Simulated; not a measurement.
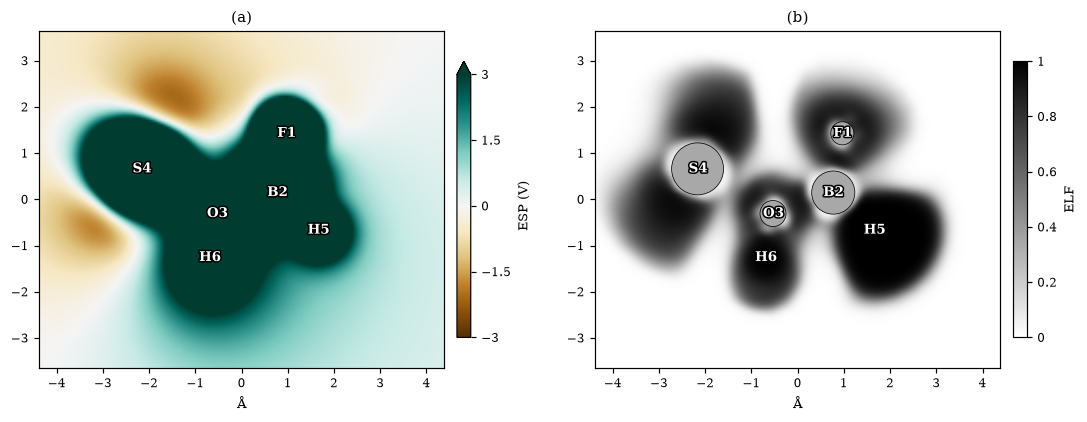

Figure. BFH2OS. (a) electrostatic potential; (b) ELF on the molecular plane. Grey discs cover the atomic cores in the ELF map.

The calculation used RKS PBE0-D4/def2-SVP.

Input file:

```
crystal:
  periodic: [false, false, false]
  atoms:
    - { symbol: F, position_ang: [-1.25268, -0.04733, -0.7205] }
    - { symbol: B, position_ang: [0.03933, 0.24859, -0.86137] }
    - { symbol: O, position_ang: [0.88296, 0.13839, 0.14388] }
    - { symbol: S, position_ang: [0.6031, -0.35118, 1.7194] }
    - { symbol: H, position_ang: [0.44259, 0.61368, -1.89519] }
    - { symbol: H, position_ang: [1.8472, 0.2728, 0.32351] }
basis:
  gaussian: { orbitals: def2-SVP }
hamiltonian:
  xc: pbe0
  dispersion: d4
relax:
  f_tol: 0.02
  max_steps: 50
output:
  orbitals: {}
```

Launched as:

```sh
dft run input.yaml --threads 1 --pin off --max-ram 2048MiB --backend cpu --events-out ev --progress --plain --runs-dir out
```

The fields are those of the relaxed geometry.

Question: Describe what can be read from this map.

Answer:
- The plane passes through F, B, O, S and H nuclei.
- B–F (1.30 Å): the ELF peaks at about 0.90 between the atoms; a shared but strongly polarised pair.
- B–O (1.38 Å): the ELF peaks at about 0.90 between the atoms; a polar covalent bond.
- S–O (1.90 Å): the ELF peaks at about 0.90 in the valence shell of O, 0.6 Å from its nucleus, and is about 0.50 at the midpoint.
- O–H (0.97 Å): the ELF climbs to about 1 towards the hydrogen, as it does in any bond to H: a covalent bond by its length.
- B–H (1.20 Å): the ELF climbs to about 1 towards the hydrogen (an ordinary covalent bond to hydrogen).
- The ELF also peaks beside S4 and F1, away from the bonds: lone-pair regions.
- Outside the dense part of the molecule the potential is most negative (−2.1 V) near S4.

The PBE0-D4/def2-SVP relaxation behind this (6 atoms in its input) took 22 s of wall time on one thread of Intel Xeon at 2.7 GHz, with a peak memory of 0.17 GiB. The host was shared, and the program was a development build.
